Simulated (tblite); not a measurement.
## Geometry relaxation of C6H14OSi2 (part 1 of 2)

System: C6H14OSi2, SMILES C=C[Si]1(OCC)C[SiH2]C1.
Method: GFN2-xTB geometry optimisation, gas phase (tblite 0.8.0).

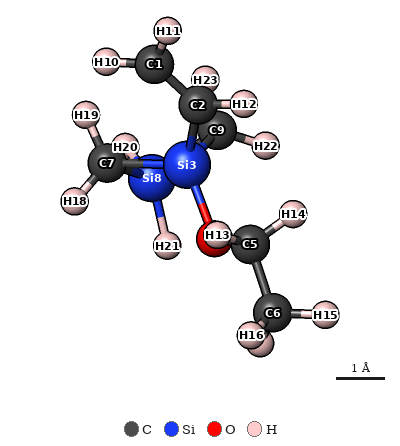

**Figure 1.** The structure as given in the input (ball-and-stick view, seen at a tilt; atoms are numbered from 1 in the order of the input).

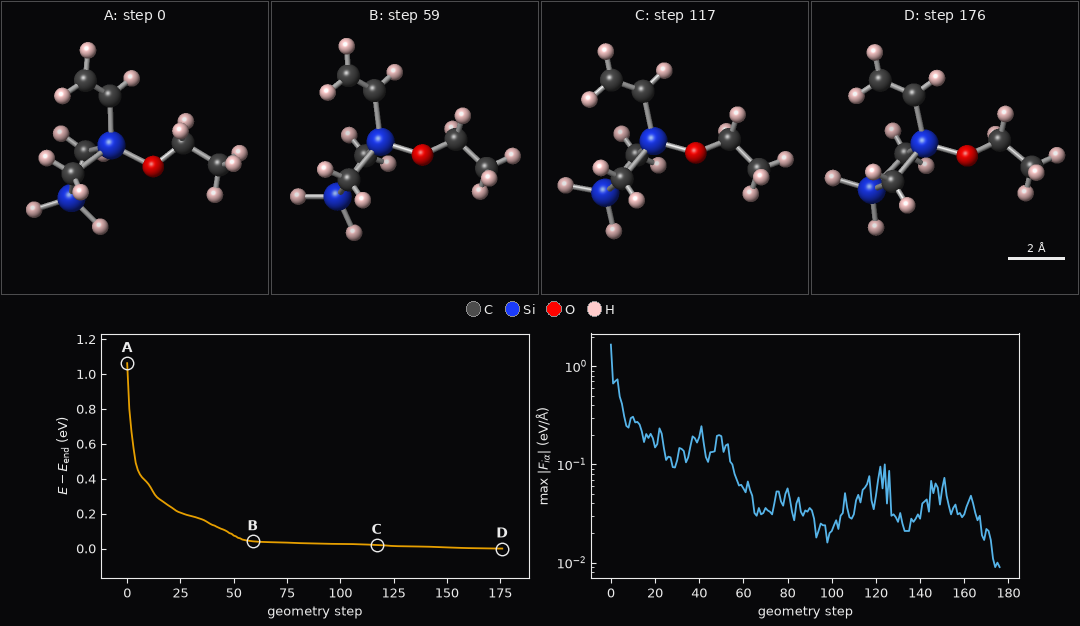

**Figure 2.** Frames of the relaxation (ball-and-stick view, seen at a tilt) above the curves, on which the letters mark them (steps are counted from 0).

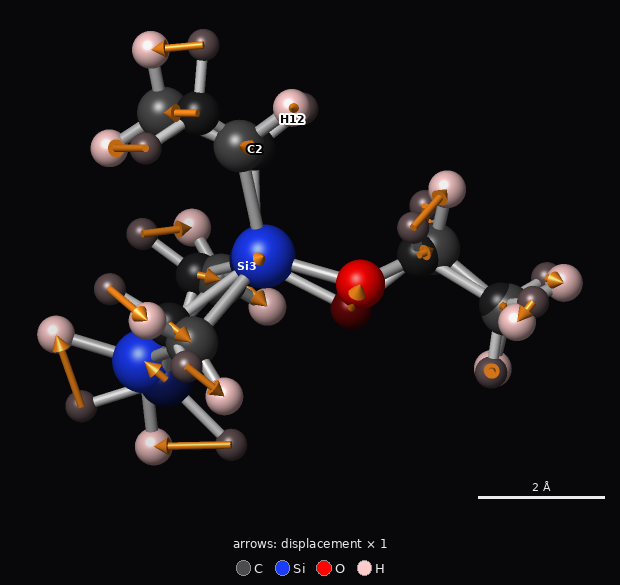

**Figure 3.** Start (faint) and end (solid) with the displacements as orange arrows, at true length (ball-and-stick view, seen at a tilt). The two geometries are laid on each other by the best rigid fit. H10 moves most after the best rigid fit: 1.32 Å. By element the largest moves are H 1.32 Å, C 0.66 Å, O 0.64 Å, Si 0.47 Å. Among the contacts that change: Si3–O4 1.690 → 1.628 Å, C2–Si3 1.828 → 1.887 Å, C7–Si8 1.871 → 1.912 Å, C6–H15 1.120 → 1.087 Å. Among the angles that change: Si3–O4–C5 114.7° → 127.7°, H22–C9–H23 118.4° → 106.8°, H18–C7–H19 115.7° → 107.0°. Over 176 geometry steps the energy falls by 1.063 eV. The largest force component goes from 1.7 to 0.009 eV/Å. (Atoms are counted from 1 in the order of the input.)

The input and output of the run follow.

### Input file
```
{"job": {"kind": "relax", "xc": "GFN2-xTB", "basis": "xTB"}, "charge": 0, "multiplicity": 1}
C     -0.757600     2.917500     0.245800
C     -0.094400     1.926100    -0.307500
Si    -0.436200     0.154000    -0.014300
O      0.886100    -0.866100     0.247800
C      2.118700    -0.278700     0.042400
C      3.235700    -1.279400     0.303900
C     -1.900900    -0.192300     1.108600
Si    -2.310500    -1.575900    -0.082700
C     -1.575700    -0.447100    -1.400000
H     -1.617300     2.772200     0.928900
H     -0.439100     3.939600    -0.016500
H      0.739000     2.168200    -0.961800
H      2.229300     0.513600     0.834200
H      2.278300     0.122800    -0.973800
H      3.944400    -1.330700    -0.562000
H      3.855000    -0.988800     1.196200
H      2.846900    -2.302700     0.507600
H     -1.666700    -0.552400     2.112800
H     -2.695600     0.577200     1.047400
H     -3.752900    -1.816100    -0.281000
H     -1.512800    -2.777700     0.183800
H     -1.063600    -0.979300    -2.217900
H     -2.314700     0.323200    -1.658900
```

The first line tells a small driver script what to run in tblite; the rest is the geometry in Å.

Launched with:
```bash
OMP_NUM_THREADS=1 python <driver script> task.json out
```

### Log
```
step      E/eV     max force
  0    -746.41205    1.989
  1    -746.67388    0.893
  2    -746.80290    0.803
  3    -746.90072    0.824
  4    -746.98321    0.651
  5    -747.02441    0.490
  6    -747.04983    0.370
  7    -747.06680    0.257
  8    -747.07891    0.269
  9    -747.09119    0.346
 10    -747.10551    0.342
 11    -747.12402    0.327
 12    -747.14578    0.336
 13    -747.16591    0.349
 14    -747.18038    0.295
 15    -747.19046    0.219
 16    -747.19877    0.238
 17    -747.20725    0.199
 18    -747.21623    0.262
 19    -747.22474    0.231
 20    -747.23256    0.202
 21    -747.24067    0.196
 22    -747.24965    0.252
 23    -747.25824    0.251
 24    -747.26458    0.165
 25    -747.26921    0.132
 26    -747.27357    0.180
 27    -747.27805    0.177
 28    -747.28207    0.130
 29    -747.28518    0.125
 30    -747.28787    0.122
 31    -747.29098    0.161
 32    -747.29481    0.208
 33    -747.29890    0.189
 34    -747.30284    0.137
 35    -747.30692    0.130
 36    -747.31190    0.170
 37    -747.31846    0.209
 38    -747.32605    0.213
 39    -747.33343    0.191
 40    -747.33954    0.209
 41    -747.34329    0.276
 42    -747.34998    0.177
 43    -747.35591    0.134
 44    -747.36118    0.162
 45    -747.36545    0.180
 46    -747.37088    0.169
 47    -747.37769    0.146
 48    -747.38668    0.197
 49    -747.39024    0.248
 50    -747.40056    0.198
 51    -747.40477    0.141
 52    -747.41327    0.168
 53    -747.41628    0.173
 54    -747.42308    0.117
 55    -747.42611    0.136
 56    -747.42850    0.110
 57    -747.43034    0.082
 58    -747.43215    0.067
 59    -747.43345    0.070
 60    -747.43441    0.063
 61    -747.43523    0.055
 62    -747.43601    0.071
 63    -747.43671    0.061
 64    -747.43726    0.059
 65    -747.43768    0.039
 66    -747.43802    0.035
 67    -747.43829    0.039
 68    -747.43856    0.039
 69    -747.43891    0.035
 70    -747.43930    0.041
 71    -747.43962    0.037
 72    -747.43984    0.035
 73    -747.44006    0.036
 74    -747.44037    0.053
 75    -747.44084    0.079
 76    -747.44142    0.082
 77    -747.44197    0.056
 78    -747.44247    0.042
 79    -747.44294    0.050
 80    -747.44339    0.057
 81    -747.44378    0.045
 82    -747.44409    0.037
 83    -747.44438    0.033
 84    -747.44473    0.059
 85    -747.44516    0.068
 86    -747.44559    0.047
 87    -747.44593    0.033
 88    -747.44621    0.034
 89    -747.44649    0.045
 90    -747.44684    0.048
 91    -747.44719    0.036
 92    -747.44745    0.033
 93    -747.44761    0.024
 94    -747.44773    0.025
 95    -747.44785    0.026
 96    -747.44797    0.025
 97    -747.44806    0.026
 98    -747.44814    0.019
 99    -747.44822    0.022
100    -747.44832    0.022
101    -747.44845    0.032
102    -747.44857    0.034
103    -747.44868    0.026
104    -747.44883    0.035
105    -747.44905    0.036
106    -747.44936    0.059
107    -747.44969    0.050
108    -747.44998    0.036
109    -747.45023    0.039
110    -747.45056    0.037
111    -747.45102    0.055
112    -747.45160    0.064
113    -747.45212    0.047
114    -747.45267    0.060
115    -747.45329    0.060
116    -747.45392    0.067
117    -747.45415    0.103
118    -747.45490    0.054
119    -747.45534    0.045
120    -747.45631    0.059
121    -747.45692    0.098
122    -747.45802    0.126
123    -747.45910    0.066
124    -747.45986    0.128
125    -747.46045    0.055
126    -747.46075    0.094
127    -747.46124    0.032
128    -747.46150    0.032
129    -747.46173    0.033
130    -747.46195    0.028
131    -747.46224    0.033
132    -747.46254    0.028
133    -747.46274    0.027
134    -747.46288    0.024
135    -747.46300    0.027
136    -747.46314    0.037
137    -747.46329    0.029
138    -747.46346    0.036
139    -747.46364    0.040
140    -747.46384    0.036
141    -747.46415    0.044
142    -747.46456    0.049
143    -747.46496    0.045
144    -747.46536    0.036
145    -747.46569    0.074
146    -747.46597    0.058
147    -747.46645    0.082
148    -747.46707    0.066
149    -747.46763    0.045
150    -747.46820    0.066
151    -747.46877    0.087
152    -747.46918    0.053
153    -747.46972    0.041
154    -747.47031    0.034
155    -747.47060    0.039
156    -747.47088    0.041
157    -747.47126    0.034
158    -747.47175    0.035
159    -747.47197    0.032
160    -747.47223    0.040
161    -747.47246    0.039
162    -747.47278    0.045
163    -747.47333    0.051
164    -747.47366    0.042
165    -747.47397    0.035
166    -747.47416    0.032
167    -747.47432    0.040
168    -747.47446    0.021
169    -747.47460    0.020
170    -747.47468    0.023
171    -747.47474    0.022
172    -747.47480    0.018
173    -747.47484    0.013
174    -747.47487    0.012
175    -747.47489    0.011
176    -747.47491    0.010
```

### Trajectory as extended XYZ (Å, eV, eV/Å), 10 of the 177 frames kept, from step=0 to step=176
```
23
Properties=species:S:1:pos:R:3:forces:R:3 step=0 energy=-746.41205
C    -0.7576    2.9175    0.2458   -0.3610   1.1010   0.1810
C    -0.0944    1.9261   -0.3075    0.8550   0.5250  -0.0160
Si   -0.4362    0.1540   -0.0143    0.4940  -0.8580  -0.0090
O     0.8861   -0.8661    0.2478   -1.6600   0.9280  -0.5810
C     2.1187   -0.2787    0.0424    1.2510   0.3890   1.0490
C     3.2357   -1.2794    0.3039    1.4430  -0.8340   0.3230
C    -1.9009   -0.1923    1.1086   -0.1880  -0.2250   1.1630
Si   -2.3105   -1.5759   -0.0827   -1.0570  -0.9460  -0.3170
C    -1.5757   -0.4471   -1.4000    0.5420  -0.7800  -0.6790
H    -1.6173    2.7722    0.9289    0.8430   0.2040  -0.6050
H    -0.4391    3.9396   -0.0165   -0.5960  -0.4120   0.4300
H     0.7390    2.1682   -0.9618   -0.0980   0.0610   0.0480
H     2.2293    0.5136    0.8342   -0.0290  -0.0600  -1.0000
H     2.2783    0.1228   -0.9738   -0.5080   0.1240   0.4080
H     3.9444   -1.3307   -0.5620   -0.6600  -0.0850   0.7100
H     3.8550   -0.9888    1.1962   -0.6290  -0.2730  -0.7930
H     2.8469   -2.3027    0.5076    0.1400   0.8060  -0.2740
H    -1.6667   -0.5524    2.1128   -0.4470   0.6100   0.0160
H    -2.6956    0.5772    1.0474    0.8020  -0.4310   0.5110
H    -3.7529   -1.8161   -0.2810    0.1820  -0.1300   0.0840
H    -1.5128   -2.7777    0.1838   -0.2040   0.0690  -0.0730
H    -1.0636   -0.9793   -2.2179   -0.7360   0.6790  -0.1020
H    -2.3147    0.3232   -1.6589    0.6220  -0.4650  -0.4740
23
Properties=species:S:1:pos:R:3:forces:R:3 step=20 energy=-747.23256
C    -0.7349    3.0611    0.2469    0.0680  -0.0230  -0.0150
C    -0.0497    2.0618   -0.2841   -0.1370  -0.1080  -0.1010
Si   -0.4665    0.2302   -0.0704   -0.0220  -0.0650   0.0030
O     0.9093   -0.5926    0.2702   -0.0090   0.1380   0.0640
C     2.2322   -0.1561    0.0656   -0.0740  -0.0180  -0.0740
C     3.2052   -1.3024    0.3369    0.0290  -0.0330  -0.0260
C    -1.8413   -0.3237    1.1445    0.0630  -0.0460   0.0290
Si   -2.4450   -1.6524   -0.0991    0.0700   0.0660   0.0030
C    -1.5513   -0.6020   -1.4335    0.0500  -0.0460  -0.0220
H    -1.5838    2.8814    0.8871    0.0170   0.0560  -0.0440
H    -0.4654    4.0906    0.0729   -0.0470   0.0770   0.0670
H     0.7993    2.2983   -0.9209   -0.0750  -0.0140   0.0780
H     2.4510    0.7004    0.7185   -0.1240  -0.0860  -0.0340
H     2.3305    0.1863   -0.9685    0.0310   0.0190  -0.0560
H     3.8913   -1.4387   -0.4890    0.0910   0.0280  -0.1440
H     3.7918   -1.1277    1.2303   -0.0300  -0.0090   0.1490
H     2.6446   -2.2225    0.4559   -0.0830  -0.0470   0.0580
H    -1.5544   -0.6625    2.1335   -0.0080   0.0210   0.0220
H    -2.5727    0.4747    1.2644    0.0380  -0.1150   0.0610
H    -3.8895   -1.8873   -0.2418    0.0630   0.1310   0.0000
H    -1.8069   -2.9646    0.0943   -0.0260   0.1270   0.0050
H    -1.0753   -1.1489   -2.2404    0.0680   0.0180  -0.0220
H    -2.2233    0.1238   -1.8903    0.0470  -0.0710  -0.0010
23
Properties=species:S:1:pos:R:3:forces:R:3 step=39 energy=-747.33343
C    -0.8192    3.1494    0.2635   -0.0250  -0.0280  -0.0810
C    -0.1574    2.1492   -0.2962   -0.0680  -0.0690  -0.0300
Si   -0.4855    0.3012   -0.0577   -0.0060  -0.0620   0.0370
O     0.8916   -0.4524    0.3877    0.0380   0.1100  -0.0400
C     2.2001   -0.1535   -0.0055    0.0590   0.0290   0.0040
C     3.1035   -1.3324    0.3290    0.0380  -0.0900   0.0860
C    -1.7265   -0.4088    1.2045    0.0520   0.1150   0.0430
Si   -2.4149   -1.6122   -0.1095    0.0210   0.0830   0.0170
C    -1.4089   -0.6736   -1.4450    0.1310   0.0840   0.0050
H    -1.6806    2.9802    0.8911    0.0810   0.0100   0.0020
H    -0.5386    4.1811    0.1027   -0.0610  -0.0220   0.0360
H     0.6871    2.3929   -0.9353   -0.0230  -0.0120   0.0590
H     2.5229    0.7504    0.5221    0.0580   0.0500  -0.0100
H     2.2383    0.0606   -1.0782   -0.0760  -0.0460  -0.0680
H     3.9115   -1.4211   -0.3927   -0.0020  -0.0070   0.0780
H     3.5163   -1.2416    1.3285    0.0680   0.0630   0.0290
H     2.5014   -2.2355    0.3191    0.0040  -0.0920  -0.1670
H    -1.2774   -0.8699    2.0795   -0.0280   0.0180  -0.0390
H    -2.4332    0.3332    1.5630   -0.0850  -0.0770  -0.0190
H    -3.8580   -1.5131   -0.2978   -0.1340  -0.0580  -0.0210
H    -1.9884   -2.9986    0.1008   -0.0410   0.0320  -0.0380
H    -0.7731   -1.2916   -2.0754   -0.0280  -0.0020   0.0240
H    -2.0158   -0.0669   -2.1152    0.0270  -0.0310   0.0930
```

Run time: the GFN2-xTB geometry optimisation behind this (23 atoms in its input) needed 9.8 s on one thread of Intel Xeon at 2.5 GHz, with a peak memory of 0.18 GiB. The host was shared with other jobs, which can slow a run.
